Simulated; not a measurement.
**Si54H6C14 slab: levels of theory**

The task, for Si54H6C14 slab: compare levels of theory; the runs are relaxing the atoms and single point.

Program: an electronic-structure code. Level of theory: DFT PBE+D3(BJ), scalar-relativistic, plane waves, PAW, and further levels as typed in the inputs. These are calculated values, not measurements.

## Step 1: The starting structure

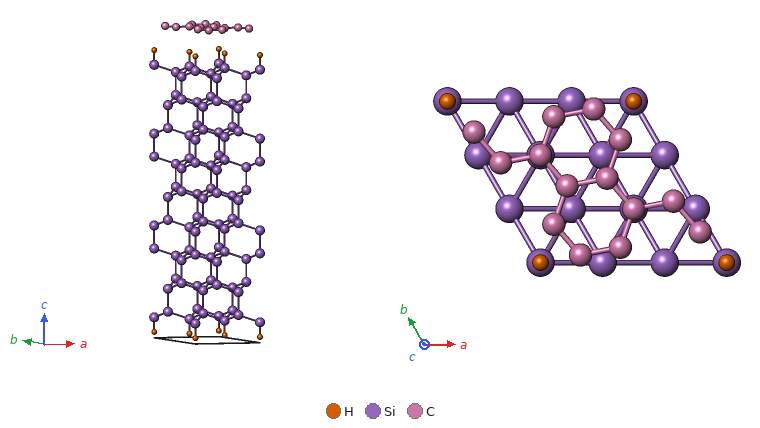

Start, viewed from the side (left, normal up) and from above (right); hydrogen orange, silicon purple, carbon pink. Atoms on the faces are drawn again on the opposite ones.

Coordinates:

```xyz
74
Lattice="6.6511 0.0000 0.0000 -3.3255 5.7600 0.0000 0.0000 0.0000 45.4720" Properties=species:S:1:pos:R:3 pbc="T T T"
H     0.0000    0.0000    7.0000
H     0.0000    3.8400    7.0000
H     3.3255    1.9200    7.0000
Si    0.0000    0.0000    8.5000
Si    0.0000    3.8400    8.5000
Si    3.3255    1.9200    8.5000
Si    1.1085    1.9200    9.2840
Si    4.4341    0.0000    9.2840
Si   -2.2170    3.8400    9.2840
Si    1.1085    1.9200   11.6360
Si    4.4341    0.0000   11.6360
Si   -2.2170    3.8400   11.6360
Si    2.2170    0.0000   12.4200
Si    2.2170    3.8400   12.4200
Si   -1.1085    1.9200   12.4200
Si    2.2170    0.0000   14.7720
Si    2.2170    3.8400   14.7720
Si   -1.1085    1.9200   14.7720
Si    0.0000    0.0000   15.5560
Si    0.0000    3.8400   15.5560
Si    3.3255    1.9200   15.5560
Si    0.0000    0.0000   17.9080
Si    0.0000    3.8400   17.9080
Si    3.3255    1.9200   17.9080
Si    1.1085    1.9200   18.6920
Si    4.4341    0.0000   18.6920
Si   -2.2170    3.8400   18.6920
Si    1.1085    1.9200   21.0440
Si    4.4341    0.0000   21.0440
Si   -2.2170    3.8400   21.0440
Si    2.2170    0.0000   21.8280
Si    2.2170    3.8400   21.8280
Si   -1.1085    1.9200   21.8280
Si    2.2170    0.0000   24.1800
Si    2.2170    3.8400   24.1800
Si   -1.1085    1.9200   24.1800
Si    0.0000    0.0000   24.9640
Si    0.0000    3.8400   24.9640
Si    3.3255    1.9200   24.9640
Si    0.0000    0.0000   27.3160
Si    0.0000    3.8400   27.3160
Si    3.3255    1.9200   27.3160
Si    1.1085    1.9200   28.1000
Si    4.4341    0.0000   28.1000
Si   -2.2170    3.8400   28.1000
Si    1.1085    1.9200   30.4520
Si    4.4341    0.0000   30.4520
Si   -2.2170    3.8400   30.4520
Si    2.2170    0.0000   31.2360
Si    2.2170    3.8400   31.2360
Si   -1.1085    1.9200   31.2360
Si    2.2170    0.0000   33.5880
Si    2.2170    3.8400   33.5880
Si   -1.1085    1.9200   33.5880
Si    0.0000    0.0000   34.3720
Si    0.0000    3.8400   34.3720
Si    3.3255    1.9200   34.3720
H     0.0000    0.0000   35.8720
H     0.0000    3.8400   35.8720
H     3.3255    1.9200   35.8720
C     0.4751    1.3714   38.4720
C     1.4252    0.2743   38.4720
C     0.0000    3.8400   38.4720
C     0.9502    2.7429   38.4720
C     2.8505    0.5486   38.4720
C     0.4751    5.2114   38.4720
C     2.3754    3.0171   38.4720
C     3.3255    1.9200   38.4720
C     1.9003    5.4857   38.4720
C     2.8505    4.3886   38.4720
C     4.7508    2.1943   38.4720
C     5.7009    1.0971   38.4720
C    -2.3754    4.6629   38.4720
C    -1.4252    3.5657   38.4720
```

## Step 2: Relaxing the atoms: Si54H6C14 slab, no spin

Contents of input.yaml:

```yaml
crystal:
  lattice:
    - [6.6510751011, 0.0, 0.0]
    - [-3.3255375505, 5.76, 0.0]
    - [0.0, 0.0, 45.472]
  atoms:
    - { symbol: H, position: [0.0, 0.0, 0.1539408867] }
    - { symbol: H, position: [0.3333333333, 0.6666666667, 0.1539408867] }
    - { symbol: H, position: [0.6666666667, 0.3333333333, 0.1539408867] }
    - { symbol: Si, position: [0.0, 0.0, 0.1869282196] }
    - { symbol: Si, position: [0.3333333333, 0.6666666667, 0.1869282196] }
    - { symbol: Si, position: [0.6666666667, 0.3333333333, 0.1869282196] }
    - { symbol: Si, position: [0.3333333333, 0.3333333333, 0.2041695989] }
    - { symbol: Si, position: [0.6666666667, 0.0, 0.2041695989] }
    - { symbol: Si, position: [0.0, 0.6666666667, 0.2041695989] }
    - { symbol: Si, position: [0.3333333333, 0.3333333333, 0.2558937368] }
    - { symbol: Si, position: [0.6666666667, 0.0, 0.2558937368] }
    - { symbol: Si, position: [0.0, 0.6666666667, 0.2558937368] }
    - { symbol: Si, position: [0.3333333333, 0.0, 0.2731351161] }
    - { symbol: Si, position: [0.6666666667, 0.6666666667, 0.2731351161] }
    - { symbol: Si, position: [0.0, 0.3333333333, 0.2731351161] }
    - { symbol: Si, position: [0.3333333333, 0.0, 0.324859254] }
    - { symbol: Si, position: [0.6666666667, 0.6666666667, 0.324859254] }
    - { symbol: Si, position: [0.0, 0.3333333333, 0.324859254] }
    - { symbol: Si, position: [0.0, 0.0, 0.3421006334] }
    - { symbol: Si, position: [0.3333333333, 0.6666666667, 0.3421006334] }
    - { symbol: Si, position: [0.6666666667, 0.3333333333, 0.3421006334] }
    - { symbol: Si, position: [0.0, 0.0, 0.3938247713] }
    - { symbol: Si, position: [0.3333333333, 0.6666666667, 0.3938247713] }
    - { symbol: Si, position: [0.6666666667, 0.3333333333, 0.3938247713] }
    - { symbol: Si, position: [0.3333333333, 0.3333333333, 0.4110661506] }
    - { symbol: Si, position: [0.6666666667, 0.0, 0.4110661506] }
    - { symbol: Si, position: [0.0, 0.6666666667, 0.4110661506] }
    - { symbol: Si, position: [0.3333333333, 0.3333333333, 0.4627902885] }
    - { symbol: Si, position: [0.6666666667, 0.0, 0.4627902885] }
    - { symbol: Si, position: [0.0, 0.6666666667, 0.4627902885] }
    - { symbol: Si, position: [0.3333333333, 0.0, 0.4800316678] }
    - { symbol: Si, position: [0.6666666667, 0.6666666667, 0.4800316678] }
    - { symbol: Si, position: [0.0, 0.3333333333, 0.4800316678] }
    - { symbol: Si, position: [0.3333333333, 0.0, 0.5317558058] }
    - { symbol: Si, position: [0.6666666667, 0.6666666667, 0.5317558058] }
    - { symbol: Si, position: [0.0, 0.3333333333, 0.5317558058] }
    - { symbol: Si, position: [0.0, 0.0, 0.5489971851] }
    - { symbol: Si, position: [0.3333333333, 0.6666666667, 0.5489971851] }
    - { symbol: Si, position: [0.6666666667, 0.3333333333, 0.5489971851] }
    - { symbol: Si, position: [0.0, 0.0, 0.600721323] }
    - { symbol: Si, position: [0.3333333333, 0.6666666667, 0.600721323] }
    - { symbol: Si, position: [0.6666666667, 0.3333333333, 0.600721323] }
    - { symbol: Si, position: [0.3333333333, 0.3333333333, 0.6179627023] }
    - { symbol: Si, position: [0.6666666667, 0.0, 0.6179627023] }
    - { symbol: Si, position: [0.0, 0.6666666667, 0.6179627023] }
    - { symbol: Si, position: [0.3333333333, 0.3333333333, 0.6696868403] }
    - { symbol: Si, position: [0.6666666667, 0.0, 0.6696868403] }
    - { symbol: Si, position: [0.0, 0.6666666667, 0.6696868403] }
    - { symbol: Si, position: [0.3333333333, 0.0, 0.6869282196] }
    - { symbol: Si, position: [0.6666666667, 0.6666666667, 0.6869282196] }
    - { symbol: Si, position: [0.0, 0.3333333333, 0.6869282196] }
    - { symbol: Si, position: [0.3333333333, 0.0, 0.7386523575] }
    - { symbol: Si, position: [0.6666666667, 0.6666666667, 0.7386523575] }
    - { symbol: Si, position: [0.0, 0.3333333333, 0.7386523575] }
    - { symbol: Si, position: [0.0, 0.0, 0.7558937368] }
    - { symbol: Si, position: [0.3333333333, 0.6666666667, 0.7558937368] }
    - { symbol: Si, position: [0.6666666667, 0.3333333333, 0.7558937368] }
    - { symbol: H, position: [0.0, 0.0, 0.7888810697] }
    - { symbol: H, position: [0.3333333333, 0.6666666667, 0.7888810697] }
    - { symbol: H, position: [0.6666666667, 0.3333333333, 0.7888810697] }
    - { symbol: C, position: [0.1904761905, 0.2380952381, 0.8460591133] }
    - { symbol: C, position: [0.2380952381, 0.0476190476, 0.8460591133] }
    - { symbol: C, position: [0.3333333333, 0.6666666667, 0.8460591133] }
    - { symbol: C, position: [0.380952381, 0.4761904762, 0.8460591133] }
    - { symbol: C, position: [0.4761904762, 0.0952380952, 0.8460591133] }
    - { symbol: C, position: [0.5238095238, 0.9047619048, 0.8460591133] }
    - { symbol: C, position: [0.619047619, 0.5238095238, 0.8460591133] }
    - { symbol: C, position: [0.6666666667, 0.3333333333, 0.8460591133] }
    - { symbol: C, position: [0.7619047619, 0.9523809524, 0.8460591133] }
    - { symbol: C, position: [0.8095238095, 0.7619047619, 0.8460591133] }
    - { symbol: C, position: [0.9047619048, 0.380952381, 0.8460591133] }
    - { symbol: C, position: [0.9523809524, 0.1904761905, 0.8460591133] }
    - { symbol: C, position: [0.0476190476, 0.8095238095, 0.8460591133] }
    - { symbol: C, position: [0.0952380952, 0.619047619, 0.8460591133] }
scf:
  occupations: { method: gaussian, width: 0.05 }
output:
  forces: true
  stress: false
  write_density: true
  write_potential: true
  elf: true
  volumetric_format: npy
kpoints:
  mp_grid: { grid: [3, 3, 1] }
efield:
  axis: 3
  dipole_correction: true
hamiltonian:
  xc: pbe
  dispersion: d3bj
relax:
  f_tol: 0.03
  max_steps: 120
```

Launch:

```bash
$ dft run input.yaml --threads 8 --pin off --max-ram 23552MiB --backend cpu --events-out ev --progress --plain --runs-dir out
```

Output:

```text
Warning: RAYON_NUM_THREADS=8 ignored (pool sized by the plan → 8); use --threads N
Engine: dft, aarch64-unknown-linux-gnu
Pseudopotentials: kind: paw
Pseudopotential: H, paw, valence charge 1, recommended cutoff 420 eV (normal), H.paw
Pseudopotential: Si, paw, valence charge 4, recommended cutoff 420 eV (normal), Si.paw
Pseudopotential: C, paw, valence charge 4, recommended cutoff 420 eV (normal), C.paw
Functional definition: PBE
  parameter kappa = 0.804
  parameter beta = 0.06672455060314922
  exchange = pbe_x(kappa = kappa, mu = beta*pi^2/3)
  correlation = pbe_c(beta = beta)
Crystal: 74 atoms, lattice volume = 1742.041 Å³
Basis set: ecut = 420 eV, 33955 PW (Γ), exchange–correlation on 90×90×640 points (8 copies of the dense FFT grid, shifted against one another)
Bands: 213, of which v1, the nominal top of the filled ones, is band 139 counted from 1 (138 counted from 0)
Symmetry: 3 space group operations
Space group: P3 (ITA 143), of the structure as read, at distance tolerance 1.2e-4 Å
k-points: 3 of 9 (time reversal used)
Non-local potential: H, projectors of the file, l = 0: 2, l = 1: 1
Non-local potential: Si, projectors of the file, l = 0: 2, l = 1: 2, l = 2: 2
Non-local potential: C, projectors of the file, l = 0: 2, l = 1: 2, l = 2: 1
PAW form: soft (Blöchl's): semilocal exchange-correlation on the pseudo side does not see the compensation charge
PAW one-centre angular grid: H, 110 points (default); XC on 64 Gauss nodes
PAW one-centre angular grid: Si, 110 points (default); XC on 64 Gauss nodes
PAW one-centre angular grid: C, 110 points (default); XC on 64 Gauss nodes
Initial density: superposition of atomic densities (neutral atoms: chi_scale 0, normalization atom), corrected by the library's trained network
Initial wavefunctions: pseudopotential atomic-orbital guess
Functional: x = pbe(κ = 0.804, μ = 0.2195149727645171), c = pbe(β = 0.06672455060314922)
SCF iter   1: F=—  HF=-37958.757802 eV  |F-HF|=—  |Δ(HF+E_count)|=         —  Δρ=2.51e-3  dr2=4.74e0  ethr=1.77e-3  p=-0.012 e·Å  D=-1.25e-3 V/Å  ΔV_dip=0.06 eV  dr2_dipole=2.79e0  V_vac-E_F(+/−)=4.35/4.29 eV  ⟨swp⟩=7.7  Hψ=3511  notcnv=0  defer=101
efield: sawtooth ramp at fractional position 0.9500 (placed from the atoms, in the widest stretch of the axis that holds none; the zero of the levels goes with the place), width 0.1000; the density the first Hamiltonian is built on has a dipole p = -0.012 e·Å; the dipole correction subtracts the counter field D = -1.25e-3 V/Å, which shifts the + side's vacuum level by +0.06 eV against the − side's; the planar-averaged density in the ramp window peaks in size at 2.8e-4 e/Å³
preconditioner: auto → LDOS  [insulator: Δε(μ)=0.129 eV  Ē_g=8.863 eV  σ=0.050 eV  W_gap=0.93  n_scr=232 (ndim 8)  ℏωp=14.7 eV  f_vac=0.257  D(μ)=1.92/eV (n_scr^D=6)  ε∞_Penn≈3.8  β→1.0]
SCF iter   2: F=—  HF=-37959.059984 eV  |F-HF|=—  |Δ(HF+E_count)|=   3.02e-1  Δρ=3.97e-3  dr2=8.68e0  ethr=1.70e-3  p=0.114 e·Å  D=1.19e-2 V/Å  ΔV_dip=-0.54 eV  dr2_dipole=2.45e0  V_vac-E_F(+/−)=4.51/5.05 eV  ⟨swp⟩=2.0  Hψ=768  notcnv=0  defer=155
SCF iter   3: F=—  HF=-37958.720982 eV  |F-HF|=—  |Δ(HF+E_count)|=   3.39e-1  Δρ=1.80e-3  dr2=7.64e-1  ethr=1.70e-3  p=0.037 e·Å  D=3.87e-3 V/Å  ΔV_dip=-0.18 eV  dr2_dipole=1.66e-4  V_vac-E_F(+/−)=4.44/4.62 eV  ⟨swp⟩=1.0  Hψ=636  notcnv=0  defer=138
SCF iter   4: F=—  HF=-37960.433843 eV  |F-HF|=—  |Δ(HF+E_count)|=    1.71e0  Δρ=4.04e-3  dr2=5.09e1  ethr=2.75e-4  p=-0.656 e·Å  D=-6.81e-2 V/Å  ΔV_dip=3.10 eV  dr2_dipole=7.51e1  V_vac-E_F(+/−)=5.92/2.83 eV  ⟨swp⟩=3.0  Hψ=1336  notcnv=0  defer=196  recentre
SCF iter   5: F=—  HF=-37958.747564 eV  |F-HF|=—  |Δ(HF+E_count)|=    1.69e0  Δρ=2.03e-3  dr2=5.35e0  ethr=2.75e-4  p=-0.166 e·Å  D=-1.72e-2 V/Å  ΔV_dip=0.78 eV  dr2_dipole=5.24e0  V_vac-E_F(+/−)=4.60/3.82 eV  ⟨swp⟩=1.3  Hψ=743  notcnv=0  defer=181
[... 160 lines left out ...]
    - { symbol: Si, position: [0.3333333333333333, 0.6666666666666669, 0.39402644751617416] }
    - { symbol: Si, position: [0.6666666666666669, 0.3333333333333334, 0.39402645680486814] }
    - { symbol: Si, position: [0.3333340521713478, 0.33333406900202545, 0.4112010819850912] }
    - { symbol: Si, position: [0.6666659309979746, -1.6830677513988155e-8, 0.4112010819850912] }
    - { symbol: Si, position: [1.683067751834244e-8, 0.6666659478286522, 0.4112010819850912] }
    - { symbol: Si, position: [0.33333510192675286, 0.33333511322269294, 0.46286533712357625] }
    - { symbol: Si, position: [0.6666648867773071, -1.1295939997694528e-8, 0.46286533712357625] }
    - { symbol: Si, position: [1.1295939961186718e-8, 0.6666648980732471, 0.46286533712357625] }
    - { symbol: Si, position: [0.33333082015430965, 2.0812224611515317e-8, 0.48004221998345625] }
    - { symbol: Si, position: [0.6666692006579149, 0.6666691798456904, 0.48004221998345625] }
    - { symbol: Si, position: [-2.0812224610367025e-8, 0.3333307993420851, 0.48004221998345625] }
    - { symbol: Si, position: [0.3333277679350972, -1.8055634139351232e-8, 0.5317072645120596] }
    - { symbol: Si, position: [0.6666722140092687, 0.6666722320649028, 0.5317072645120596] }
    - { symbol: Si, position: [1.805563415446798e-8, 0.3333277859907314, 0.5317072645120596] }
    - { symbol: Si, position: [-4.24395165518784e-22, -5.842428830996202e-22, 0.5488895069576296] }
    - { symbol: Si, position: [0.3333333333333333, 0.6666666666666669, 0.5488841986667761] }
    - { symbol: Si, position: [0.6666666666666669, 0.3333333333333334, 0.5488841924093516] }
    - { symbol: Si, position: [-4.243951655187435e-22, -5.842428831003112e-22, 0.6005550120559754] }
    - { symbol: Si, position: [0.3333333333333333, 0.6666666666666669, 0.600547420606592] }
    - { symbol: Si, position: [0.6666666666666669, 0.3333333333333334, 0.6005474006514538] }
    - { symbol: Si, position: [0.3333547917591373, 0.333354526593568, 0.6177290489595497] }
    - { symbol: Si, position: [0.666645473406432, 2.6516556935978667e-7, 0.6177290489595497] }
    - { symbol: Si, position: [-2.651655693908239e-7, 0.6666452082408627, 0.6177290489595497] }
    - { symbol: Si, position: [0.3333881969445037, 0.33338744948416754, 0.6693836913732717] }
    - { symbol: Si, position: [0.6666125505158325, 7.474603362104545e-7, 0.6693836913732717] }
    - { symbol: Si, position: [-7.474603361812271e-7, 0.6666118030554964, 0.6693836913732717] }
    - { symbol: Si, position: [0.33325065663258746, -6.746188118569929e-7, 0.686583701397816] }
    - { symbol: Si, position: [0.6667486687486007, 0.6667493433674125, 0.686583701397816] }
    - { symbol: Si, position: [6.746188118966767e-7, 0.33325133125139933, 0.686583701397816] }
    - { symbol: Si, position: [0.3331901663309393, -1.1733531743678268e-6, 0.7382112397920291] }
    - { symbol: Si, position: [0.6668086603158865, 0.6668098336690609, 0.7382112397920291] }
    - { symbol: Si, position: [1.1733531743718384e-6, 0.33319133968411363, 0.7382112397920291] }
    - { symbol: Si, position: [-4.243951655189927e-22, -5.842428831015817e-22, 0.754991956359518] }
    - { symbol: Si, position: [0.3333333333333333, 0.6666666666666669, 0.7548721887591283] }
    - { symbol: Si, position: [0.6666666666666669, 0.3333333333333334, 0.7548700644053353] }
    - { symbol: H, position: [-4.243951655187936e-22, -5.842428831014926e-22, 0.7879965746793445] }
    - { symbol: H, position: [0.3333333333333333, 0.6666666666666669, 0.7878630677579944] }
    - { symbol: H, position: [0.6666666666666669, 0.3333333333333334, 0.7878630373977275] }
    - { symbol: C, position: [0.19050345622018192, 0.2381111526773099, 0.845834392583711] }
    - { symbol: C, position: [0.23811140644026252, 0.047610605409787635, 0.8458339871098505] }
    - { symbol: C, position: [0.3333333333333333, 0.6666666666666669, 0.84597759769558] }
    - { symbol: C, position: [0.3809704285557308, 0.47619038650875684, 0.8459320968251859] }
    - { symbol: C, position: [0.47618828707805655, 0.0952186339618706, 0.8459292584555548] }
    - { symbol: C, position: [0.5238096134912433, 0.9047800420469742, 0.8459320968251859] }
    - { symbol: C, position: [0.6190303468838141, 0.5238117129219435, 0.8459292584555548] }
    - { symbol: C, position: [0.6666666666666669, 0.3333333333333334, 0.8459703169019908] }
    - { symbol: C, position: [0.7618888473226905, 0.9523923035428724, 0.845834392583711] }
    - { symbol: C, position: [0.8094991989695252, 0.7618885935597376, 0.8458339871098505] }
    - { symbol: C, position: [0.9047813660381295, 0.380969653116186, 0.8459292584555548] }
    - { symbol: C, position: [0.9523893945902124, 0.19050080103047495, 0.8458339871098505] }
    - { symbol: C, position: [0.04760769645712781, 0.8094965437798182, 0.845834392583711] }
    - { symbol: C, position: [0.09521995795302596, 0.6190295714442694, 0.8459320968251859] }
```

It took 1.8 min on 8 threads of Arm Neoverse V2, shared host; peak memory 5.3 GiB.

Relaxation path:

| step | energy from step 1 (eV/cell) | largest force component (eV/Å) |
| --- | --- | --- |
| 1 | 0.0000 | 0.2219 |
| 2 | -0.0143 | 0.0375 |
| 3 | -0.0168 | 0.0098 |

Step 1 is the start.

A dipole layer in the vacuum cancels the field that periodic copies would set up if the slab's two faces differ.

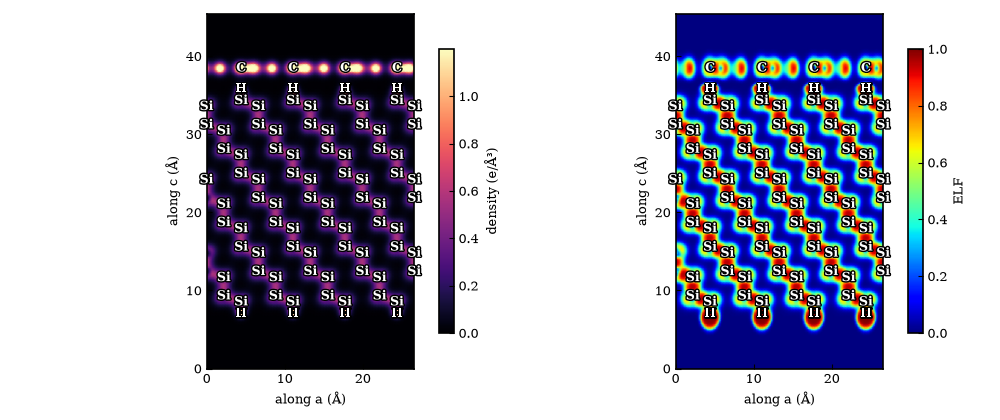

Density (left) and ELF (right) in a lattice plane of the grid's cell (edges 6.65 and 45.47 Å, at 0.333 of the third edge), which holds H and Si and C. Only atoms in the plane are labelled; the density scale stops at 1.20 e/Å³. Both are smooth fields of the valence electrons: close to the nuclei they are not physical.

Maxima of ELF outside the ion cores: 1.00 at H; 0.96 on the Si–Si line, 1.1 Å from Si; 0.94 on the C–C line, 0.7 Å from C.

(Part 1 of 2 ends here.)
